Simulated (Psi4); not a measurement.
Run report: SiNH₃S, property calculation

System: SiNH₃S, SMILES N[Si]S.
Method: PBE0/def2-TZVPP, RKS, dispersion D4 (Psi4 1.11).

The geometry was optimised with PBE0/def2-TZVP.

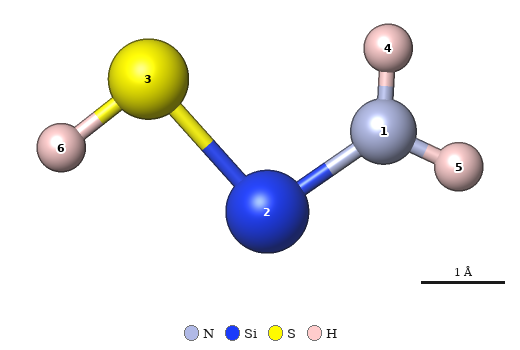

Figure 1. The structure (ball-and-stick view, seen on its broad side; atoms are numbered from 1 in the order of the input). Bond lengths as drawn: H–N 1.01 Å, H–S 1.34 Å, N–Si 1.71 Å and S–Si 2.16 Å.

The input (h3nssi.py)
```python
import psi4

psi4.set_memory('3300 MB')
psi4.set_num_threads(2)
psi4.core.set_output_file('output.dat', False)

with open('h3nssi.xyz') as f:
    atoms = ''.join(f.readlines()[2:])
mol = psi4.geometry('0 1\n' + atoms + 'symmetry c1')

psi4.set_options({
    'scf_type': 'df',
    'dft_radial_points': 99,
    'dft_spherical_points': 590,
})

energy_value, wavefunction = psi4.energy('pbe0-d4/def2-TZVPP', return_wfn=True)
psi4.oeprop(wavefunction, 'DIPOLE', 'MULLIKEN_CHARGES', 'LOWDIN_CHARGES', 'WIBERG_LOWDIN_INDICES')
print(f'total energy {energy_value:.8f} hartree = {energy_value * 27.211386:.5f} eV')
```

File h3nssi.xyz
```
6
H3NSSi
N     -0.904055     0.198289    -0.755322
Si     0.129877    -1.026376    -0.165227
S      1.270109     0.213243     1.188016
H     -0.915154     1.174490    -0.500438
H     -1.606289    -0.021942    -1.443575
H      2.042398    -0.802002     1.603486
```

Command:
```bash
python h3nssi.py
```

What the program printed
```
=> Loading Basis Set <=

    Name: DEF2-TZVPP
    Role: ORBITAL
    Keyword: BASIS

   => PBE0-D4(BJ,EEQ)ATM: Empirical Dispersion <=

        a1 =       0.400856
        a2 =       5.029288
       alp =      16.000000
        s6 =       1.000000
        s8 =       1.200655
        s9 =       1.000000
        ga =       3.000000
        gc =       2.000000
        wf =       6.000000

         ---------------------------------------------------------
                                   SCF
                              RKS Reference
                        2 Threads,   3147 MiB Core
         ---------------------------------------------------------

  ==> Geometry <==

    Molecular point group: c1
    Full point group: C1

    Geometry (in Angstrom), charge = 0, multiplicity = 1:

       Center              X                  Y                   Z               Mass
    ------------   -----------------  -----------------  -----------------  -----------------
         N           -1.308069434608     0.442094751023    -1.046853114747    14.003074004430
         SI          -0.274137434608    -0.782570248977    -0.456758114747    27.976926534650
         S            0.866094565392     0.457048751023     0.896484885253    31.972071174400
         H           -1.319168434608     1.418295751023    -0.791969114747     1.007825032230
         H           -2.010303434608     0.221863751023    -1.735106114747     1.007825032230
         H            1.638383565392    -0.558196248977     1.311954885253     1.007825032230

  Running in c1 symmetry.

  Rotational constants: A =      0.61799  B =      0.14982  C =      0.12059 [cm^-1]
  Rotational constants: A =  18526.90412  B =   4491.51773  C =   3615.10114 [MHz]
  Nuclear repulsion =  134.736768214296205

  Charge       = 0
  Multiplicity = 1
  Electrons    = 40
  Nalpha       = 20
  Nbeta        = 20

  ==> Algorithm <==

  SCF Algorithm Type is DF.
  DIIS enabled.
  MOM disabled.
  Fractional occupation disabled.
  Guess Type is SAD.
  Energy threshold   = 1.00e-06
  Density threshold  = 1.00e-06
  Integral threshold = 1.00e-12

  ==> Primary Basis <==

  Basis Set: DEF2-TZVPP
    Blend: DEF2-TZVPP
    Number of shells: 57
    Number of basis functions: 157
    Number of Cartesian functions: 177
    Spherical Harmonics?: true
    Max angular momentum: 3

  ==> DFT Potential <==

   => LibXC <=

    Version 7.1.2

   => Composite Functional: PBE0-D4BJEEQATM <=

    PBE0-d4bjeeqatm Hyb-GGA Exchange-Correlation Functional

    Deriv               =              1
    GGA                 =           TRUE
    Meta                =          FALSE

    Exchange Hybrid     =           TRUE
    MP2 Hybrid          =          FALSE

   => Exchange Functionals <=

    0.7500   Perdew, Burke & Ernzerhof

   => Exact (HF) Exchange <=

    0.2500               HF

   => Correlation Functionals <=

    1.0000   Perdew, Burke & Ernzerhof

   => LibXC Density Thresholds  <==

    XC_HYB_GGA_XC_PBEH:  1.00E-15

   => Molecular Quadrature <=

    Radial Scheme          =       TREUTLER
    Pruning Scheme         =           NONE
    Nuclear Scheme         =       TREUTLER

    Blocking Scheme        =         OCTREE
    BS radius alpha        =              1
    Pruning alpha          =              1
    Radial Points          =             99
    Spherical Points       =            590
    Total Points           =         333735
    Total Blocks           =           2427
    Max Points             =            256
    Max Functions          =            154
    Weights Tolerance      =       1.00E-15

   => Loading Basis Set <=

    Name: (DEF2-TZVPP AUX)
    Role: JKFIT
    Keyword: DF_BASIS_SCF

  ==> Integral Setup <==

  DFHelper Memory: AOs need 0.075 GiB; user supplied 1.221 GiB.
  SCF_SUBTYPE=INCORE selected. In-core MEM_DF algorithm will be used.
  Using in-core AOs.

  ==> MemDFJK: Density-Fitted J/K Matrices <==

    J tasked:                   Yes
    K tasked:                   Yes
    wK tasked:                   No
    Memory [MiB]:              1250
    Algorithm:                 Core
    Schwarz Cutoff:           1E-12
    Mask sparsity (%):       4.1543
    Fitting Condition:        1E-10

   => Auxiliary Basis Set <=

  Basis Set: (DEF2-TZVPP AUX)
    Blend: DEF2-UNIVERSAL-JKFIT
    Number of shells: 119
    Number of basis functions: 387
    Number of Cartesian functions: 463
    Spherical Harmonics?: true
    Max angular momentum: 4

  Cached 100.0% of DFT collocation blocks in 1.084 [GiB].

  Minimum eigenvalue in the overlap matrix is 1.0514231932E-03.
  Reciprocal condition number of the overlap matrix is 1.6177332228E-04.
    Using symmetric orthogonalization.

  ==> Pre-Iterations <==

  SCF Guess: Superposition of Atomic Densities via on-the-fly atomic UHF (no occupation information).

   -------------------------
    Irrep   Nso     Nmo
   -------------------------
     A        157     157
   -------------------------
    Total     157     157
   -------------------------

  ==> Iterations <==

                           Total Energy        Delta E     RMS |[F,P]|

   @DF-RKS iter SAD:  -743.51403480964746   -7.43514e+02   0.00000e+00
   @DF-RKS iter   1:  -743.70366838750840   -1.89634e-01   5.69918e-03 DIIS/ADIIS
   @DF-RKS iter   2:  -743.10157029054506    6.02098e-01   8.20741e-03 DIIS/ADIIS
   @DF-RKS iter   3:  -743.97347223937334   -8.71902e-01   1.56511e-03 DIIS/ADIIS
   @DF-RKS iter   4:  -744.00279669359509   -2.93245e-02   3.44473e-04 DIIS/ADIIS
   @DF-RKS iter   5:  -744.00391792836342   -1.12123e-03   1.22036e-04 DIIS/ADIIS
   @DF-RKS iter   6:  -744.00409602218508   -1.78094e-04   3.73454e-05 DIIS
   @DF-RKS iter   7:  -744.00411441999245   -1.83978e-05   8.54925e-06 DIIS
   @DF-RKS iter   8:  -744.00411528379107   -8.63799e-07   1.95036e-06 DIIS
   @DF-RKS iter   9:  -744.00411533057581   -4.67847e-08   5.47507e-07 DIIS
  Energy and wave function converged.

  ==> Post-Iterations <==

   Electrons on quadrature grid:
      Ntotal   =   40.0000001259 ; deviation = 1.259e-07

    Orbital Energies [Eh]
    ---------------------

    Doubly Occupied:

       1A    -89.013058     2A    -66.262243     3A    -14.385863
       4A     -7.994232     5A     -5.929792     6A     -5.926370
       7A     -5.924314     8A     -5.337641     9A     -3.673315
      10A     -3.670713    11A     -3.667374    12A     -0.891110
      13A     -0.744086    14A     -0.530663    15A     -0.526917
      16A     -0.407726    17A     -0.370311    18A     -0.326514
      19A     -0.273223    20A     -0.244503

    Virtual:

      21A     -0.045886    22A      0.006023    23A      0.027774
      24A      0.050113    25A      0.088409    26A      0.101724
      27A      0.176464    28A      0.183729    29A      0.195510
      30A      0.203973    31A      0.230343    32A      0.235733
      33A      0.258105    34A      0.259664    35A      0.283807
      36A      0.318162    37A      0.325423    38A      0.367755
      39A      0.392811    40A      0.395023    41A      0.433406
      42A      0.459771    43A      0.466381    44A      0.474013
      45A      0.528680    46A      0.534672    47A      0.562839
      48A      0.589141    49A      0.612957    50A      0.640257
      51A      0.701080    52A      0.809763    53A      0.838168
      54A      0.851402    55A      0.902393    56A      0.939893
      57A      0.947023    58A      0.961884    59A      0.968876
      60A      0.988594    61A      1.019749    62A      1.036730
      63A      1.082608    64A      1.140184    65A      1.154414
      66A      1.183077    67A      1.236913    68A      1.238935
      69A      1.244123    70A      1.277131    71A      1.285589
      72A      1.334816    73A      1.350126    74A      1.458422
      75A      1.464917    76A      1.490960    77A      1.546741
      78A      1.551178    79A      1.576074    80A      1.603990
      81A      1.610900    82A      1.629532    83A      1.661153
      84A      1.711430    85A      1.733909    86A      1.763827
      87A      1.810124    88A      1.822508    89A      1.924850
      90A      1.943968    91A      1.997782    92A      2.058815
      93A      2.112455    94A      2.210892    95A      2.211105
      96A      2.391495    97A      2.475704    98A      2.572912
      99A      2.626395   100A      2.664826   101A      2.968574
     102A      2.979397   103A      3.082999   104A      3.139858
     105A      3.305110   106A      3.306605   107A      3.319285
     108A      3.331038   109A      3.423169   110A      3.515048
     111A      3.624944   112A      3.642297   113A      3.714583
     114A      3.811074   115A      3.878076   116A      3.890614
     117A      3.919714   118A      3.955371   119A      3.992292
     120A      4.008235   121A      4.031696   122A      4.198106
     123A      4.313159   124A      4.377744   125A      4.392135
     126A      4.403656   127A      4.417701   128A      4.497992
     129A      4.594973   130A      4.597048   131A      4.683758
     132A      4.725379   133A      4.851413   134A      4.879309
     135A      5.023518   136A      5.375885   137A      5.496977
     138A      5.590766   139A      5.671298   140A      5.692774
     141A      6.017738   142A      6.078000   143A      6.351037
     144A      6.434069   145A      6.488239   146A      6.742673
     147A      6.792417   148A      6.798195   149A      6.815835
     150A      6.890070   151A      7.262730   152A      8.899832
     153A      9.189335   154A      9.329986   155A     11.049886
     156A     19.835590   157A     32.532329

    Final Occupation by Irrep:
              A
    DOCC [    20 ]
    NA   [    20 ]
    NB   [    20 ]

  @DF-RKS Final Energy:  -744.00411533057581

   => Energetics <=

    Nuclear Repulsion Energy =            134.7367682142962053
    One-Electron Energy =               -1296.1791351606943863
    Two-Electron Energy =                 458.5075578535070235
    DFT Exchange-Correlation Energy =     -41.0652934321255998
    Empirical Dispersion Energy =          -0.0040128055590009
    VV10 Nonlocal Energy =                  0.0000000000000000
    Total Energy =                       -744.0041153305757007

Computation Completed

Properties will be evaluated at   0.000000,   0.000000,   0.000000 [a0]

Properties computed using the SCF density matrix

 Multipole Moments:

 ------------------------------------------------------------------------------------
     Multipole            Electronic (a.u.)      Nuclear  (a.u.)        Total (a.u.)
 ------------------------------------------------------------------------------------

 L = 1.  Multiply by 2.5417464519 to convert [e a0] to [Debye]
 Dipole X            :          1.1213996           -1.5646656           -0.4432660
 Dipole Y            :         -0.8133946            1.0080235            0.1946289
 Dipole Z            :          0.7791430           -1.1223983           -0.3432553
 Magnitude           :                                                    0.5934555

 ------------------------------------------------------------------------------------

	total time  =         65 seconds =       1.08 minutes

Properties will be evaluated at   0.000000,   0.000000,   0.000000 [a0]
OEProp: No title given, name of density matrix used for the following properties is 'SCF density'

 Multipole Moments:

 ------------------------------------------------------------------------------------
     Multipole            Electronic (a.u.)      Nuclear  (a.u.)        Total (a.u.)
 ------------------------------------------------------------------------------------

 L = 1.  Multiply by 2.5417464519 to convert [e a0] to [Debye]
 Dipole X            :          1.1213996           -1.5646656           -0.4432660
 Dipole Y            :         -0.8133946            1.0080235            0.1946289
 Dipole Z            :          0.7791430           -1.1223983           -0.3432553
 Magnitude           :                                                    0.5934555

 ------------------------------------------------------------------------------------
  Mulliken Charges: (a.u.)
   Center  Symbol    Alpha    Beta     Spin     Total
       1     N     3.68877  3.68877  0.00000 -0.37754
       2    SI     6.89601  6.89601  0.00000  0.20797
       3     S     8.14064  8.14064  0.00000 -0.28129
       4     H     0.41732  0.41732  0.00000  0.16536
       5     H     0.41365  0.41365  0.00000  0.17269
       6     H     0.44360  0.44360  0.00000  0.11280

   Total alpha = 20.00000, Total beta = 20.00000, Total charge = -0.00000

  Lowdin Charges: (a.u.)
   Center  Symbol    Alpha    Beta     Spin     Total
       1     N     3.44846  3.44846  0.00000  0.10308
       2    SI     7.04833  7.04833  0.00000 -0.09666
       3     S     7.86363  7.86363  0.00000  0.27274
       4     H     0.53236  0.53236  0.00000 -0.06472
       5     H     0.52970  0.52970  0.00000 -0.05940
       6     H     0.57752  0.57752  0.00000 -0.15504

  Total alpha = 20.00000, Total beta = 20.00000, Total charge = -0.00000

  Wiberg Bond Indices using Orthogonal Lowdin Orbitals:

  Irrep: 1 Size: 6 x 6

                 1                   2                   3                   4                   5

    1     0.00000000000000     1.66560533753833     0.11246968216148     1.13246755877278     1.13698496510114
    2     1.66560533753833     0.00000000000000     1.70806053520627     0.18992056884087     0.18874005972564
    3     0.11246968216148     1.70806053520627     0.00000000000000     0.01800807562125     0.01706285157280
    4     1.13246755877278     0.18992056884087     0.01800807562125     0.00000000000000     0.13074063153204
    5     1.13698496510114     0.18874005972564     0.01706285157280     0.13074063153204     0.00000000000000
    6     0.01049360954460     0.16188645499965     1.24315382462981     0.00211515636382     0.00236121077776

                 6

    1     0.01049360954460
    2     0.16188645499965
    3     1.24315382462981
    4     0.00211515636382
    5     0.00236121077776
    6     0.00000000000000

  Atomic Valences:

 #  #
 Irrep: 1
      1:    4.058021153118316
      2:    3.914212956310753
      3:    3.098754969191611
      4:    1.473251991130751
      5:    1.475889718709368
      6:    1.420010256315633
```

Standard output
```
total energy -744.00411533 hartree = -20245.38317 eV
```

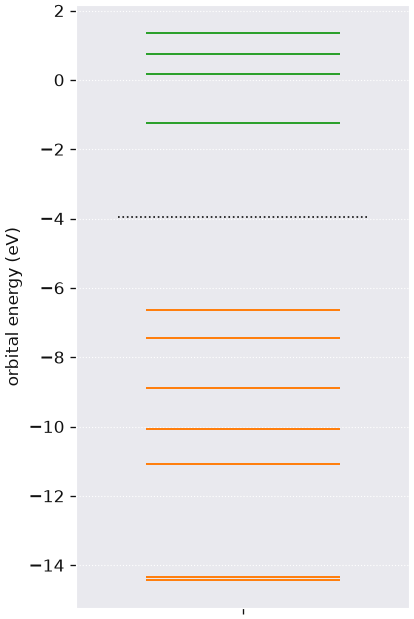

Figure 2. Orbital energies near the frontier; the dotted line parts filled from empty levels, and levels within 0.02 eV of each other stand side by side. Highest filled −6.65 eV, lowest empty −1.25 eV, 5.40 eV apart.

Key numbers

- outcome: converged
- total energy: −744.004115 hartree
- dispersion energy: −0.004013 hartree
- basis functions: 157
- HOMO: −6.65 eV
- LUMO: −1.25 eV
- dipole moment: 1.51 D
- hardware: 2 threads of AMD EPYC (Zen 3), 189 GiB of memory available, shared host
- wall time: 70 s (CPU time 1.7 min)
- peak memory: 1.4 GiB
